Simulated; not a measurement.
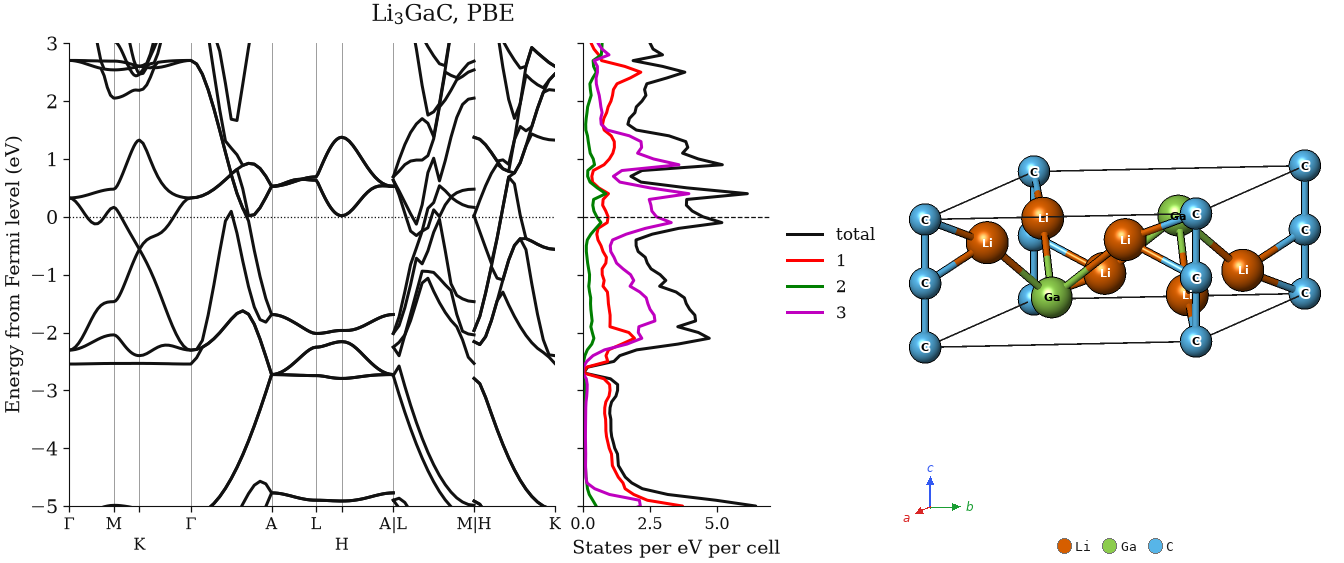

Band structure and density of states, beside the structure. Energies are counted from the Fermi level. The partial curves are projected on Löwdin-orthogonalised atomic shells.

Calculation on Li$_{3}$GaC, space group P6_3/mmc, 10 atoms in the cell; a = 7.01 Å, b = 7.01 Å, c = 3.35 Å, α = 90.00°, β = 90.00°, γ = 120.00°.

Level of theory: DFT PBE, scalar-relativistic, plane waves, PAW, no spin polarisation, 9×9×10 k mesh, Gaussian smearing of 0.1 eV.

> Assign each number in the legend. The candidates: C, Ga, Li.

1 is C; 2 is Li; 3 is Ga.

> Metal, semiconductor or insulator?

A metal: bands cross the Fermi level along this path.

The structure is an invented one, so it need not be a known or stable phase.

Run time: the PBE single point behind this (10 atoms in its input) needed 2.8 min (wall time) on one thread of Arm Neoverse V1, with a peak memory of 0.81 GiB. The host was shared with other jobs. The program was a development build.
